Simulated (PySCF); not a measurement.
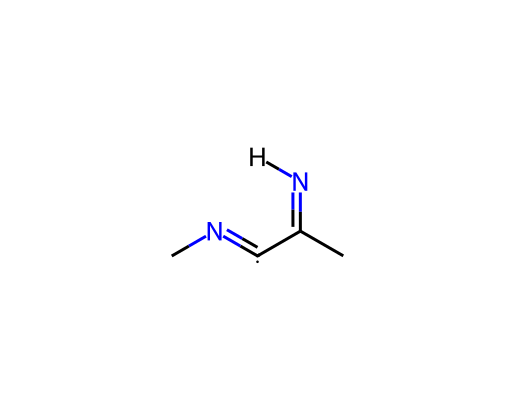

The species is neutral and a spin doublet. The computed structure is the end point of a GFN2-xTB optimisation. No frequency run is at hand to confirm it as a minimum. Properties computed with UKS B3LYP, pcH-1 on C H N, non-relativistic (PySCF 2.14.0).

Computed properties:

The species is C4H7N2 (`[H]/N=C(C)\[C]=N\C`).
- ⟨S²⟩ of the determinant: 0.764
- isotropic g value: 2.00252

Cost: the PySCF run behind this (13 atoms in its input) needed 38 s on one thread of Arm Neoverse V2, with a peak memory of 0.76 GiB. The host was shared with other jobs, which can slow a run.
